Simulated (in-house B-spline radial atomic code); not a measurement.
# Ca⁹⁺: binding energies from hole states

Aim: the cost of two holes at once in Ca⁹⁺, against the sum of the two single holes.

Program: in-house B-spline radial atomic code version 1. Level of theory: Dirac-Hartree-Fock, average of configuration, Fermi nucleus, basis-set limit. These are calculated values, not measurements, unless marked.

## Step 1: The atom as given

| Property | Result |
| --- | --- |
| element | calcium (Z = 20) |
| charge | +9 |
| electrons | 11 |
| configuration | [Ne] 3s1 |
| Hamiltonian | Dirac-Coulomb |
| nucleus | Fermi, rms radius 3.478 fm |

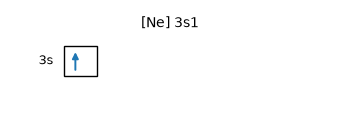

Occupation of the outer shells (arrows by Hund's rule).

The boxes draw the filling by Hund's rule, which heavy ions in jj coupling don't follow; these runs average over all states of the configuration.

Input settings:

```ini
Z = 20
electrons = 11.0
configuration = [Ne] 3s1
hamiltonian = dirac
method = hf
spin_polarised = False
nucleus = fermi
rms_radius = 3.4776
mass_number = 40
atomic_mass = 39.96259085
speed_of_light = 137.035999084
```

This reference run was done before. Its total energy is -651.000785 hartree, and its levels are (the highest eight at most):

```csv
orbital,occupation,energy (eV),<r> (bohr)
1s1/2,2,-4290.93,0.07672
2s1/2,2,-652.35,0.3575
2p1/2,2,-565.62,0.3205
2p3/2,4,-561.74,0.3228
3s1/2,1,-210.81,0.9827
```

Single holes known from earlier runs (ΔSCF): 2s 648.40 eV, 2p1/2 561.81 eV, 2p3/2 558.00 eV, 3s 210.77 eV.

## Step 2: The 2s and 2p1/2 holes

In configurations, a minus sign after the shell means j = l − 1/2 and a plus sign j = l + 1/2; the count of electrons follows.

Settings: those of step 1 with these lines changed.

```diff
@@ -1,4 +1,4 @@
 Z = 20
-electrons = 11.0
-configuration = [Ne] 3s1
+electrons = 9.0
+configuration = 1s2 2s1 2p-1 2p+4 3s1
 hamiltonian = dirac
```

Results of the run (chosen fields of its result record, rounded):

```text
status: converged
iterations: 13
energy [hartree]: {"total": -604.324024932, "kinetic": 609.601803648, "nuclear": -1324.29413338, "coulomb": 132.658561012, "exact_exchange": -22.2902562149}
breit [hartree]: {"gaunt": 0.1769058, "retardation": -0.01360945, "frequency_dependence": -0.0002891405}
qed [hartree]: {"self_energy": 0.1310058, "uehling": -0.009630267, "wichmann_kroll": 3.54293e-05}
recoil [hartree]: 0.006847673
total_with_corrections [hartree]: -604.032759051
orbitals [hartree, bohr; first row names the columns]:
  - ["name", "occ", "eps", "<r>"]
  - ["1s1/2", 2.0, -163.95511, 0.076643]
  - ["2s1/2", 1.0, -27.389012, 0.33137]
  - ["2p1/2", 1.0, -25.691929, 0.30495]
  - ["2p3/2", 4.0, -25.391679, 0.30766]
  - ["3s1/2", 1.0, -11.397836, 0.90999]
sum_r [bohr^k]: {"-1": 66.21476, "1": 2.930224, "2": 1.640844}
energy_minus_base [hartree]: 46.67676
energy_minus_base_with_corrections [hartree]: 46.6506668
```

It took 0.52 s on 1 thread, shared host.

energy_minus_base is the energy less that of the reference run.

## Step 3: The 2p3/2 and 3s holes

Settings: those of step 2 with these lines changed.

```diff
@@ -2,3 +2,3 @@
 electrons = 9.0
-configuration = 1s2 2s1 2p-1 2p+4 3s1
+configuration = 1s2 2s2 2p-2 2p+3
 hamiltonian = dirac
```

From the record:

```text
status: converged
iterations: 8
energy [hartree]: {"total": -621.570956039, "kinetic": 627.407384149, "nuclear": -1369.3321769, "coulomb": 146.518516992, "exact_exchange": -26.16468028}
breit [hartree]: {"gaunt": 0.1887489, "retardation": -0.0137413, "frequency_dependence": -0.0002106543}
qed [hartree]: {"self_energy": 0.1350161, "uehling": -0.009937332, "wichmann_kroll": 3.655699e-05}
recoil [hartree]: 0.007133838
total_with_corrections [hartree]: -621.263909856
orbitals [hartree, bohr; first row names the columns]:
  - ["name", "occ", "eps", "<r>"]
  - ["1s1/2", 2.0, -162.23805, 0.076622]
  - ["2s1/2", 2.0, -27.324968, 0.35087]
  - ["2p1/2", 2.0, -24.481277, 0.31106]
  - ["2p3/2", 3.0, -24.376177, 0.31307]
sum_r [bohr^k]: {"-1": 68.46666, "1": 2.416305, "2": 0.9021392}
energy_minus_base [hartree]: 29.4298289
energy_minus_base_with_corrections [hartree]: 29.419516
```

It took 0.21 s on 1 thread, shared host.

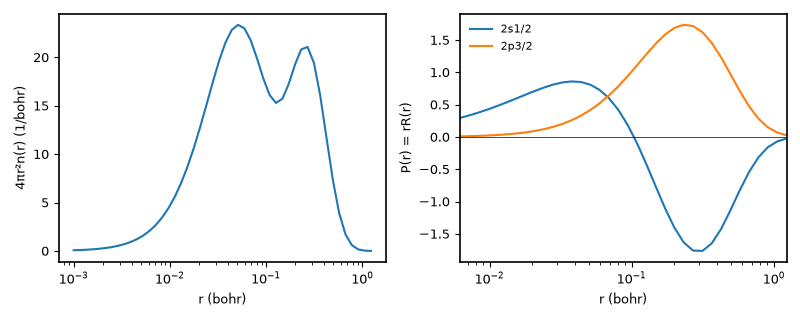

Radial density (left) and the radial functions of 2s1/2, 2p3/2 (right).

Clear maxima of the radial density (full grid of the record): 0.051, 0.27 bohr.

X-ray form factor of the spherical density:

```csv
sinθ/λ (1/Å),f (electrons)
0,9.000
0.1,8.934
0.2,8.740
0.3,8.429
0.4,8.020
0.6,6.999
0.8,5.867
1,4.785
1.4,3.110
1.8,2.141
2.5,1.444
4,0.956
6,0.525
```

## Step 4: The 2p3/2 and 2p3/2 holes

Settings: those of step 3 with these lines changed.

```diff
@@ -2,3 +2,3 @@
 electrons = 9.0
-configuration = 1s2 2s2 2p-2 2p+3
+configuration = 1s2 2s2 2p-2 2p+2 3s1
 hamiltonian = dirac
```

From the record:

```text
status: converged
iterations: 8
energy [hartree]: {"total": -607.449635781, "kinetic": 613.409402736, "nuclear": -1329.37384509, "coulomb": 132.025522601, "exact_exchange": -23.5107160317}
breit [hartree]: {"gaunt": 0.1810109, "retardation": -0.01216377, "frequency_dependence": -0.0001457572}
qed [hartree]: {"self_energy": 0.1366363, "uehling": -0.01006374, "wichmann_kroll": 3.702029e-05}
recoil [hartree]: 0.007158473
total_with_corrections [hartree]: -607.147166315
orbitals [hartree, bohr; first row names the columns]:
  - ["name", "occ", "eps", "<r>"]
  - ["1s1/2", 2.0, -164.3075, 0.076527]
  - ["2s1/2", 2.0, -28.42644, 0.34551]
  - ["2p1/2", 2.0, -25.858092, 0.30415]
  - ["2p3/2", 2.0, -25.794246, 0.30591]
  - ["3s1/2", 1.0, -10.162272, 0.89597]
sum_r [bohr^k]: {"-1": 66.46875, "1": 2.960164, "2": 1.65963}
energy_minus_base [hartree]: 43.5511491
energy_minus_base_with_corrections [hartree]: 43.5362595
```

It took 0.33 s on 1 thread, shared host.

## Step 5: The 2p1/2 and 2p1/2 holes

Settings: those of step 4 with these lines changed.

```diff
@@ -2,3 +2,3 @@
 electrons = 9.0
-configuration = 1s2 2s2 2p-2 2p+2 3s1
+configuration = 1s2 2s2 2p+4 3s1
 hamiltonian = dirac
```

From the record:

```text
status: converged
iterations: 8
energy [hartree]: {"total": -607.057955195, "kinetic": 612.415726397, "nuclear": -1327.86279298, "coulomb": 133.770737034, "exact_exchange": -25.3816256465}
breit [hartree]: {"gaunt": 0.1719627, "retardation": -0.01215598, "frequency_dependence": -0.0002728377}
qed [hartree]: {"self_energy": 0.1373906, "uehling": -0.01006257, "wichmann_kroll": 3.701555e-05}
recoil [hartree]: 0.007165002
total_with_corrections [hartree]: -606.763891322
orbitals [hartree, bohr; first row names the columns]:
  - ["name", "occ", "eps", "<r>"]
  - ["1s1/2", 2.0, -164.37034, 0.07652]
  - ["2s1/2", 2.0, -28.442471, 0.34541]
  - ["2p3/2", 4.0, -25.719621, 0.30611]
  - ["3s1/2", 1.0, -10.16473, 0.89576]
sum_r [bohr^k]: {"-1": 66.3932, "1": 2.96406, "2": 1.662052}
energy_minus_base [hartree]: 43.9428297
energy_minus_base_with_corrections [hartree]: 43.9195345
```

Wall time 0.21 s (1 thread, shared host).

## Step 6: The 2s and 2p3/2 holes

Settings: those of step 5 with these lines changed.

```diff
@@ -2,3 +2,3 @@
 electrons = 9.0
-configuration = 1s2 2s2 2p+4 3s1
+configuration = 1s2 2s1 2p-2 2p+3 3s1
 hamiltonian = dirac
```

From the record:

```text
status: converged
iterations: 13
energy [hartree]: {"total": -604.470761792, "kinetic": 610.045538483, "nuclear": -1324.98333712, "coulomb": 132.779060543, "exact_exchange": -22.312023702}
breit [hartree]: {"gaunt": 0.1821219, "retardation": -0.01360976, "frequency_dependence": -0.0002259591}
qed [hartree]: {"self_energy": 0.1306351, "uehling": -0.009631027, "wichmann_kroll": 3.54323e-05}
recoil [hartree]: 0.006844105
total_with_corrections [hartree]: -604.174592
orbitals [hartree, bohr; first row names the columns]:
  - ["name", "occ", "eps", "<r>"]
  - ["1s1/2", 2.0, -163.92685, 0.076646]
  - ["2s1/2", 1.0, -27.382438, 0.33141]
  - ["2p1/2", 2.0, -25.540182, 0.30558]
  - ["2p3/2", 3.0, -25.43024, 0.30754]
  - ["3s1/2", 1.0, -11.396496, 0.91008]
sum_r [bohr^k]: {"-1": 66.24922, "1": 2.928581, "2": 1.639859}
energy_minus_base [hartree]: 46.5300231
energy_minus_base_with_corrections [hartree]: 46.5088338
```

Wall time 0.53 s (1 thread, shared host).

## Step 7: Results

| two holes | ΔSCF (eV) | less the two single holes (eV) |
| --- | --- | --- |
| 2s and 2p1/2 | 1270.14 | 59.93 |
| 2p3/2 and 3s | 800.83 | 32.06 |
| 2p3/2 and 2p3/2 | 1185.09 | 69.09 |
| 2p1/2 and 2p1/2 | 1195.75 | 72.12 |
| 2s and 2p3/2 | 1266.15 | 59.75 |

Two holes cost more than the sum of each, because the second electron leaves a more charged ion. The excess runs from 32.1 eV (2p3/2 and 3s) to 72.1 eV (2p1/2 and 2p1/2); it tends to be largest where both holes are compact. Two partly filled shells share a symmetry and can mix in the average, which may lower the energy, in these hole states: 2s and 2p1/2; 2s and 2p3/2; 2s. Values are for the free ion, measured from the vacuum level.
